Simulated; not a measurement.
# GdInAu: geometry relaxation (part 1 of 3)

The run: geometry relaxation of GdInAu (P-62m, 9 atoms in the cell). Method and program: DFT PBEsol, scalar-relativistic, plane waves, PAW, spin-polarised.

The structure was built on a prototype by a generator; it need not be a known phase. It belongs to a series of runs on one base structure; here: Yb -> Gd on all its sites, cell and atoms relaxed. Figures and captions count atoms from 1; the log counts them from 0 in places.

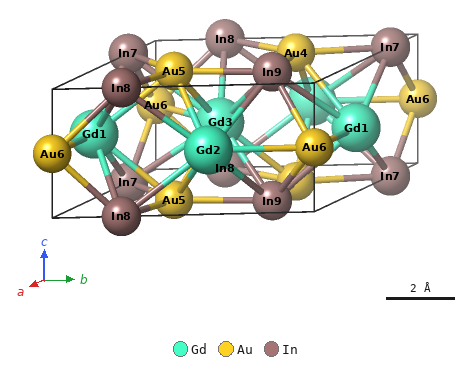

**Figure 1.** The structure as given in the input (ball-and-stick view of the cell of the calculation, seen slightly off an axis; atoms are numbered from 1 in the order of the input).

## Results in brief

```csv
quantity,value
outcome,converged
space group (tolerance 0.01 Å),P-62m (189)
electrons treated,150
free energy,−83288.5705 eV
Fermi energy,15.319 eV
gap on the k-point mesh,none (metallic)
net moment of the cell,21.39 μB
integrated absolute moment,21.47 μB
pressure,0.00 GPa
final volume,203.67 Å³
largest force (length of the vector) at the end,0.001 eV/Å
final cell,"a = 7.657 Å, b = 7.657 Å, c = 4.011 Å, α = 90.00°, β = 90.00°, γ = 120.00°"
hardware,"8 threads of Arm Neoverse V1, 24 GiB of memory available, shared host"
wall time,4.9 min (CPU time 38 min)
peak memory,1.7 GiB
```

## Remarks

The electronic state found may not be the lowest one. Spin–orbit coupling is left out, which matters for Au.

## The input
```yaml
crystal:
  lattice:
    - [7.8544698316, 0.0, 0.0]
    - [-3.9272349158, 6.8021704074, 0.0]
    - [0.0, 0.0, 3.9108092641]
  atoms:
    - { symbol: Gd, position: [0.5958662933, 0.0, 0.5], spin: 7.64 }
    - { symbol: Gd, position: [0.0, 0.5958662933, 0.5], spin: 7.64 }
    - { symbol: Gd, position: [0.4041337067, 0.4041337067, 0.5], spin: 7.64 }
    - { symbol: Au, position: [0.3333333333, 0.6666666667, 0.0] }
    - { symbol: Au, position: [0.6666666667, 0.3333333333, 0.0] }
    - { symbol: Au, position: [0.0, 0.0, 0.5] }
    - { symbol: In, position: [0.2643219511, 0.0, 0.0] }
    - { symbol: In, position: [0.0, 0.2643219511, 0.0] }
    - { symbol: In, position: [0.7356780489, 0.7356780489, 0.0] }
basis:
  ecutwfc: 420
kpoints:
  mp_grid: { grid: [6, 6, 8] }
hamiltonian:
  xc: pbesol
scf:
  occupations: { method: gaussian, width: 0.05 }
  lower_state_search: "off"
output:
  forces: true
  stress: true
  eigenvalues: true
  populations: true
  hubbard: { sites: [{ species: Gd, l: f }] }
magnetization:
  spin_polarized: true
relax:
  adjacent_minimum: "off"
  f_tol: 0.01
  max_steps: 50
  cell: { stress_tol: 0.1 }
```

Launch command:
```bash
dft run input.yaml --threads 8 --pin off --max-ram 14336MiB --backend cpu --events-out ev --progress --plain --runs-dir out
```

## The program's output
```
Gd: projections on atomic orbitals take those of the free atom [Kr 4d10] 4f7 5s2 5p6 5d1 6s2, of charge +0.00 (hamiltonian.pseudopotentials.projection_atoms); the dataset's partial waves leave at most 2.5e-4 of an orbital's norm unspanned inside its sphere
Engine: dft, aarch64-unknown-linux-gnu
Pseudopotentials: kind: paw
Pseudopotential: Gd, paw, valence charge 18, recommended cutoff 420 eV (normal), Gd.paw
Pseudopotential: Au, paw, valence charge 19, recommended cutoff 420 eV (normal), Au.paw
Pseudopotential: In, paw, valence charge 13, recommended cutoff 420 eV (normal), In.paw
Functional definition: PBEsol
  exchange = pbesol_x
  correlation = pbesol_c
Crystal: 9 atoms, lattice volume = 208.945 Å³
Basis set: ecut = 420 eV, 4111 PW (Γ), exchange–correlation on 108×108×54 points (8 copies of the dense FFT grid, shifted against one another)
Bands: 104, of which v1, the nominal top of the filled ones, is band 75 counted from 1 (74 counted from 0)
Symmetry: 12 space group operations
Space group: P-62m (ITA 189), of the structure as read, at distance tolerance 5.9e-5 Å
Magnetic group: BNS 189.221 (UNI 1451), of the structure as read, at distance tolerance 5.9e-5 Å
k-points: 35 of 288 (time reversal used)
Non-local potential: Gd, projectors of the file, l = 0: 3, l = 1: 2, l = 2: 2, l = 3: 3
Non-local potential: Au, projectors of the file, l = 0: 3, l = 1: 2, l = 2: 2, l = 3: 1
Non-local potential: In, projectors of the file, l = 0: 2, l = 1: 2, l = 2: 2, l = 3: 2
PAW form: soft (Blöchl's): semilocal exchange-correlation on the pseudo side does not see the compensation charge
PAW frozen core: Gd, regenerated for the run's functional, and the local potential with it (the file was generated under x = pbe(κ = 0.804, μ = 0.2195149727645171), c = pbe(β = 0.06672455060314922))
PAW frozen core: Au, regenerated for the run's functional, and the local potential with it (the file was generated under x = pbe(κ = 0.804, μ = 0.2195149727645171), c = pbe(β = 0.06672455060314922))
PAW frozen core: In, regenerated for the run's functional, and the local potential with it (the file was generated under x = pbe(κ = 0.804, μ = 0.2195149727645171), c = pbe(β = 0.06672455060314922))
PAW one-centre angular grid: Gd, 590 points (default); XC on 64 Gauss nodes
PAW one-centre angular grid: Au, 590 points (default); XC on 64 Gauss nodes
PAW one-centre angular grid: In, 590 points (default); XC on 64 Gauss nodes
Initial density: superposition of atomic densities (chi_scale 0.1, normalization cell, long waves kept (reshape's long-wave potential 0.03 eV rms))
Starting moments: Σ|m| = 22.92 μB on 3 of 9 sites
Initial wavefunctions: pseudopotential atomic-orbital guess
Functional: x = pbesol(κ = 0.804, μ = 0.12345679012345678), c = pbesol(β = 0.046)
SCF iter   1: F=—  HF=-83400.587157 eV  |F-HF|=—  |Δ(HF+E_count)|=         —  Δρ=6.24e-1 (↑2.76e-1 ↓6.24e-1)  dr2=2.50e3  dr2_m=9.13e1  M=3.793 μB ∫|m|=4.163 μB  β_m=0.02  ethr=3.10e-3  ⟨swp⟩=6.0  Hψ=24402  notcnv=0  defer=4
Mixer restart at iter 1: flushing history
preconditioner: auto → Kerker (q_TF=auto, 2.582 Å⁻¹)  [metal: Δε(μ)=0.010 eV  Ē_g=12.012 eV  σ=0.050 eV  W_gap=0.11  n_scr=68 (ndim 8)  ℏωp=28.1 eV  f_vac=0.000  D(μ)=9.58/eV (n_scr^D=74)]
spin=Collinear: Kerker preconditioning applied to the charge; magnetization (m = ρ↑ − ρ↓) channel mixes plain (no charge-response kernel on spin).
SCF iter   2: F=—  HF=-83349.849021 eV  |F-HF|=—  |Δ(HF+E_count)|=    5.07e1  Δρ=5.83e-1 (↑2.57e-1 ↓5.83e-1)  dr2=2.19e3  dr2_m=8.14e1  M=3.586 μB ∫|m|=3.839 μB  β_m=0.03  ethr=3.10e-3  ⟨swp⟩=2.9  Hψ=14226  notcnv=0  defer=1028
Mixer restart at iter 2: flushing history
SCF iter   3: F=—  HF=-83311.809397 eV  |F-HF|=—  |Δ(HF+E_count)|=    3.80e1  Δρ=2.15e-1 (↑2.00e-1 ↓2.15e-1)  dr2=6.49e2  dr2_m=7.62e0  M=14.414 μB ∫|m|=14.722 μB  β_m=0.06  ethr=3.10e-3  ⟨swp⟩=3.1  Hψ=13371  notcnv=0  defer=1057
Mixer restart at iter 3: flushing history
SCF iter   4: F=—  HF=-83299.284074 eV  |F-HF|=—  |Δ(HF+E_count)|=    1.25e1  Δρ=2.07e-1 (↑1.51e-1 ↓2.07e-1)  dr2=9.36e1  dr2_m=5.01e1  M=22.085 μB ∫|m|=23.104 μB  β_m=0.17  ethr=3.10e-3  ⟨swp⟩=3.6  Hψ=12838  notcnv=0  defer=1036
Mixer restart at iter 4: flushing history
SCF iter   5: F=—  HF=-83295.018329 eV  |F-HF|=—  |Δ(HF+E_count)|=    4.27e0  Δρ=1.74e-1 (↑1.29e-1 ↓1.74e-1)  dr2=7.38e1  dr2_m=3.49e1  M=21.724 μB ∫|m|=22.548 μB  β_m=0.30  ethr=3.10e-3  ⟨swp⟩=3.2  Hψ=11040  notcnv=0  defer=891
Mixer restart at iter 5: flushing history
SCF iter   6: F=—  HF=-83289.148227 eV  |F-HF|=—  |Δ(HF+E_count)|=    5.87e0  Δρ=1.21e-1 (↑9.48e-2 ↓1.21e-1)  dr2=4.99e1  dr2_m=1.65e1  M=21.191 μB ∫|m|=21.730 μB  β_m=0.68  ethr=3.10e-3  ⟨swp⟩=2.6  Hψ=12516  notcnv=0  defer=891
Mixer restart at iter 6: flushing history
SCF iter   7: F=—  HF=-83281.507532 eV  |F-HF|=—  |Δ(HF+E_count)|=    7.64e0  Δρ=4.66e-2 (↑4.10e-2 ↓4.66e-2)  dr2=2.05e1  dr2_m=1.68e0  M=20.712 μB ∫|m|=20.888 μB  β_m=0.30  ethr=3.10e-3  ⟨swp⟩=2.7  Hψ=14557  notcnv=0  defer=927
Mixer restart at iter 7: flushing history
spin-set hold released at iteration 7 (site moments contracting): the magnetisation degrees of freedom join the quasi-Newton model from the next iteration; the mixer history was flushed
SCF iter   8: F=—  HF=-83283.817041 eV  |F-HF|=—  |Δ(HF+E_count)|=    2.31e0  Δρ=5.39e-2 (↑2.56e-2 ↓5.39e-2)  dr2=4.75e0  dr2_m=2.55e0  M=21.589 μB ∫|m|=21.745 μB  β_m=0.65  ethr=3.10e-3  ⟨swp⟩=2.7  Hψ=10374  notcnv=0  defer=932
SCF iter   9: F=—  HF=-83298.557569 eV  |F-HF|=—  |Δ(HF+E_count)|=    1.47e1  Δρ=2.89e-1 (↑3.13e-2 ↓2.89e-1)  dr2=2.15e2  dr2_m=3.57e1  M=12.639 μB ∫|m|=12.886 μB  β_m=0.40  ethr=3.10e-3  ⟨swp⟩=4.3  Hψ=18747  notcnv=0  defer=929  recentre
SCF iter  10: F=—  HF=-83289.056615 eV  |F-HF|=—  |Δ(HF+E_count)|=    9.50e0  Δρ=4.02e-2 (↑5.44e-3 ↓4.02e-2)  dr2=3.16e0  dr2_m=7.22e-1  M=21.679 μB ∫|m|=21.823 μB  β_m=0.42  ethr=3.10e-3  ⟨swp⟩=3.8  Hψ=16666  notcnv=0  defer=998
SCF iter  11: F=—  HF=-83289.060516 eV  |F-HF|=—  |Δ(HF+E_count)|=   3.90e-3  Δρ=3.25e-2 (↑3.60e-3 ↓3.25e-2)  dr2=2.32e0  dr2_m=4.66e-1  M=21.656 μB ∫|m|=21.780 μB  β_m=0.71  ethr=2.11e-3  ⟨swp⟩=2.6  Hψ=10076  notcnv=0  defer=860
SCF iter  12: F=—  HF=-83288.879738 eV  |F-HF|=—  |Δ(HF+E_count)|=   1.81e-1  Δρ=2.27e-2 (↑2.84e-3 ↓2.27e-2)  dr2=1.39e0  dr2_m=2.06e-1  M=21.619 μB ∫|m|=21.729 μB  β_m=0.66  ethr=1.55e-3  ⟨swp⟩=1.8  Hψ=9359  notcnv=0  defer=865
SCF iter  13: F=—  HF=-83288.673819 eV  |F-HF|=—  |Δ(HF+E_count)|=   2.06e-1  Δρ=1.89e-2 (↑1.50e-3 ↓1.89e-2)  dr2=8.05e-1  dr2_m=1.73e-1  M=21.603 μB ∫|m|=21.705 μB  β_m=0.46  ethr=9.30e-4  ⟨swp⟩=2.1  Hψ=7913  notcnv=0  defer=866
SCF iter  14: F=—  HF=-83288.547375 eV  |F-HF|=—  |Δ(HF+E_count)|=   1.26e-1  Δρ=1.29e-2 (↑1.24e-3 ↓1.29e-2)  dr2=3.57e-1  dr2_m=8.75e-2  M=21.569 μB ∫|m|=21.663 μB  β_m=0.32  ethr=5.37e-4  ⟨swp⟩=2.5  Hψ=9016  notcnv=0  defer=866
SCF iter  15: F=—  HF=-83288.502802 eV  |F-HF|=—  |Δ(HF+E_count)|=   4.46e-2  Δρ=8.35e-3 (↑8.09e-4 ↓8.35e-3)  dr2=1.59e-1  dr2_m=3.55e-2  M=21.542 μB ∫|m|=21.628 μB  β_m=0.24  ethr=2.38e-4  ⟨swp⟩=2.0  Hψ=7469  notcnv=0  defer=866
SCF iter  16: F=—  HF=-83288.480740 eV  |F-HF|=—  |Δ(HF+E_count)|=   2.21e-2  Δρ=4.01e-3 (↑4.12e-4 ↓4.01e-3)  dr2=4.19e-2  dr2_m=7.30e-3  M=21.509 μB ∫|m|=21.589 μB  β_m=0.17  ethr=1.06e-4  ⟨swp⟩=2.1  Hψ=8438  notcnv=0  defer=866
SCF iter  17: F=—  HF=-83288.473716 eV  |F-HF|=—  |Δ(HF+E_count)|=   7.02e-3  Δρ=1.25e-3 (↑4.36e-4 ↓1.25e-3)  dr2=1.96e-3  dr2_m=1.26e-3  M=21.444 μB ∫|m|=21.516 μB  β_m=0.37  ethr=2.79e-5  ⟨swp⟩=2.1  Hψ=12445  notcnv=0  defer=863
SCF iter  18: F=—  HF=-83288.473572 eV  |F-HF|=—  |Δ(HF+E_count)|=   1.44e-4  Δρ=2.46e-4 (↑2.46e-4 ↓1.40e-4)  dr2=4.54e-4  dr2_m=1.73e-5  M=21.462 μB ∫|m|=21.535 μB  β_m=0.60  ethr=1.31e-6  ⟨swp⟩=2.0  Hψ=9885  notcnv=0  defer=863
SCF iter  19: F=—  HF=-83288.473552 eV  |F-HF|=—  |Δ(HF+E_count)|=   1.98e-5  Δρ=3.39e-4 (↑8.62e-5 ↓3.39e-4)  dr2=1.67e-4  dr2_m=7.93e-5  M=21.457 μB ∫|m|=21.529 μB  β_m=0.76  ethr=3.02e-7  ⟨swp⟩=2.0  Hψ=9272  notcnv=0  defer=863
SCF iter  20: F=—  HF=-83288.473547 eV  |F-HF|=—  |Δ(HF+E_count)|=   5.56e-6  Δρ=1.50e-4 (↑2.66e-5 ↓1.50e-4)  dr2=4.38e-5  dr2_m=1.27e-5  M=21.460 μB ∫|m|=21.531 μB  β_m=0.79  ethr=1.11e-7  ⟨swp⟩=1.6  Hψ=7194  notcnv=0  defer=863
SCF iter  21: F=—  HF=-83288.473914 eV  |F-HF|=—  |Δ(HF+E_count)|=   3.67e-4  Δρ=1.84e-5 (↑6.82e-6 ↓1.84e-5)  dr2=1.48e-6  dr2_m=1.01e-7  M=21.462 μB ∫|m|=21.534 μB  β_m=0.78  ethr=2.92e-8  ⟨swp⟩=1.9  Hψ=9378  notcnv=0  defer=863
SCF iter  22: F=—  HF=-83288.473914 eV  |F-HF|=—  |Δ(HF+E_count)|=   3.16e-7  Δρ=6.86e-6 (↑2.42e-6 ↓6.86e-6)  dr2=1.44e-7  dr2_m=2.35e-8  M=21.462 μB ∫|m|=21.533 μB  β_m=0.89  ethr=9.84e-10  ⟨swp⟩=2.0  Hψ=8090  notcnv=0  defer=863
SCF iter  23: F=-83288.473914 eV  HF=-83288.473914 eV  |F-HF|=2.47e-8  |Δ(HF+E_count)|=   1.37e-8  Δρ=2.69e-6 (↑1.20e-6 ↓2.69e-6)  dr2=2.80e-8  dr2_m=1.71e-9  M=21.462 μB ∫|m|=21.534 μB  ethr=6.67e-11  ⟨swp⟩=12.7  Hψ=34864  notcnv=0
SCF 1 converged in 23 iterations: F = -83288.473914 eV  dr2 = 2.80e-8
  greatest PAW one-centre occupation: 1.001 electrons in one spin orbital (limit 2), on the Au atom at site 3 (counted from 0), in its partial waves of l = 0
relax step   1: F+E_penalty+E_count = -83288.47391353 eV  Δ(F+E_penalty+E_count) = +0.000e0 eV  max|allowed force component| = 1.679e-1 eV/Å  Δτ_max = 0.0000 Å  P = -2.417 GPa  Ω = 208.945 Å³  (23 SCF iters, dr2 threshold 1.00e-7 eV, accepted)
Crystal: 9 atoms, lattice volume = 197.049 Å³
Basis set: ecut = 420 eV, 3883 PW (Γ), exchange–correlation on 108×108×54 points (8 copies of the dense FFT grid, shifted against one another)
Initial density: handed on by an earlier stage of this run
Starting moments: Σ|m| = 22.92 μB on 3 of 9 sites; this step starts from the density that it was given
Initial wavefunctions: those handed on with the density
iter 1 solved again at ethr=3.13e-4 eV; its pass at ethr=3.10e-3 eV (dr2=4.69e-1 eV) is discarded
```
